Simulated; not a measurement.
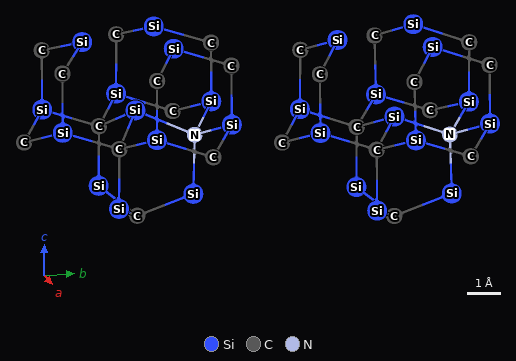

Two geometries of a defect cell of composition Si48C46N, drawn at one scale. One is the start of a relaxation, the other its converged end. Style: ball-and-stick. Shown: the atoms within 4.2 Å of the atom that moves most (axes of the cell of the calculation (origin shifted)), slightly off an axis.

These are results of an electronic-structure code, DFT, PBEsol, PAW, plane waves, not measurements. Settings: plane-wave cutoff 420 eV; k-point mesh 1 × 1 × 1; mesh shifted by (0.25, 0.25, 0.25); collinear spin; atoms relaxed in a fixed cell; force threshold 0.03 eV/Å; at most 80 steps.

Which geometry has the lower energy?

Answer. The left one is the relaxed one. The atom that moves furthest is a Si atom (0.20 Å roughly along +c). Largest moves by element: Si 0.20 Å, N 0.09 Å, C 0.06 Å. The lattice vectors keep their values. Some distances before and after: N–Si 1.867 → 2.054 Å, C–Si 1.802 → 1.891 Å, C–Si 1.830 → 1.891 Å, N–Si 1.929 → 1.874 Å. Among the angles between lasting bonds that change: C–Si–N 108.7° → 102.0°, C–Si–N 107.7° → 102.4°, Si–C–Si 110.9° → 115.7°. Over 6 geometry steps the energy falls by 1.692 eV per cell of the calculation. The largest force component goes from 1.9 to 0.017 eV/Å.

Cost: the PBEsol relaxation behind this (95 atoms in its input) needed 12 s (wall time) on one NVIDIA GB300 GPU, with 8 threads of Arm Neoverse V2. The command was `dft run in.yaml --threads 8 --pin off --max-ram 118750MiB --runs-dir r --events-out ev --progress --plain --backend cuda --devices 0,`. The host was shared with other jobs. The program was a development build.
